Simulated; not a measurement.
# AlN: what the fields show

The calculation's input:

```
crystal:
  lattice:
    - [3.11, 0.0, 0.0]
    - [-1.555, 2.69333901, 0.0]
    - [0.0, 0.0, 4.98]
  atoms:
    - { symbol: Al, position: [0.3333333333, 0.6666666667, 0.0] }
    - { symbol: Al, position: [0.6666666667, 0.3333333333, 0.5] }
    - { symbol: "N", position: [0.3333333333, 0.6666666667, 0.382] }
    - { symbol: "N", position: [0.6666666667, 0.3333333333, 0.882] }
scf:
  occupations: { method: fixed }
output:
  forces: true
  stress: true
  eigenvalues: true
  write_density: true
  write_potential: true
  elf: true
  volumetric_format: npy
hamiltonian:
  xc: pbe
  pseudopotentials: { kind: paw, paw: { folder: soft_1 } }
relax:
  f_tol: 0.003
  max_steps: 60
  cell: { stress_tol: 0.02 }
kpoints:
  mp_grid: { grid: [8, 8, 4] }
```

Run with:

```sh
dft run input.yaml --threads 8 --pin off --max-ram 16384MiB --backend cpu --events-out ev --progress --plain --runs-dir out
```

Below, planes, directions and counts refer to the conventional cell (a = 3.13 Å, b = 3.13 Å, c = 5.02 Å, α = 90.00°, β = 90.00°, γ = 120.00°).

The fields are those of the relaxed geometry.

Space group P6₃mc; a generated structure, not necessarily the stable one; PAW files of the earlier set (soft_1).

Level of theory: DFT PBE, scalar-relativistic, plane waves, PAW.

In a PAW calculation such maps are meaningful between the atoms, not at the nuclei.

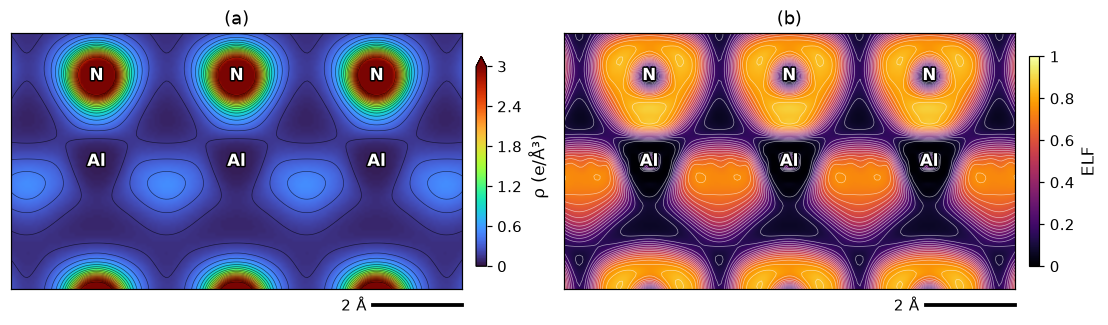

Figure 1. (a) valence electron density; (b) ELF on the (100) plane of the conventional cell.

Read the bonding off the picture.

- Atoms in the plane: Al and N.
- Atoms just off the plane (Al, 0.9 Å away and N, 0.9 Å away) can leave unmarked features too.
- Al–N (1.91 Å): the density is about 0.66 e/Å³ at the midpoint; the ELF peaks at about 0.90 in the valence shell of N, 0.7 Å from its nucleus, and is about 0.85 at the midpoint.
- Between the atoms the lowest density in this plane is 0.08 e/Å³.

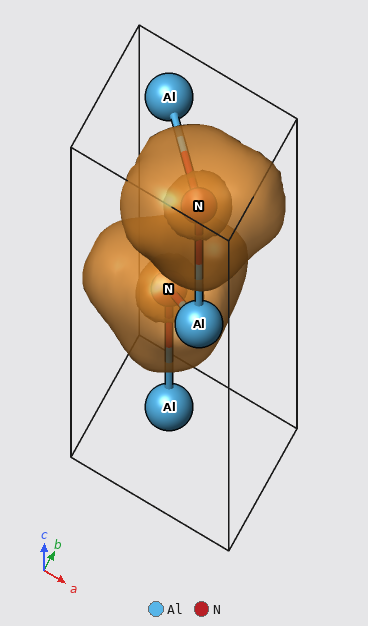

Figure 2. Isosurface of the ELF at 0.7 (orange), seen at an oblique angle. Only the valence region is drawn (cores and ρ < 0.01 e/Å³ removed). Sticks mark near contacts.

Identify the bonds, lone pairs and shells in this picture.

The ELF exceeds this value in two regions on N in which the atom's valence shell and bonds are merged, counted in one cell of 4 atoms. Any copies at cell faces, edges or corners count once. Profiles from the grid: Al–N (1.90 Å): the ELF peaks at about 0.90 between the atoms (a shared but strongly polarised pair).

Metal or insulator at this level of theory?

It is gapped, with a Kohn–Sham gap of 4.0 eV on the k-point mesh (the band edges may lie off the mesh, which would make the gap smaller).

The PBE cell relaxation behind this (4 atoms in its input) took 4.9 s of wall time on 8 threads of Arm Neoverse N1, with a peak memory of 0.35 GiB. The host was shared, and the program was a development build.
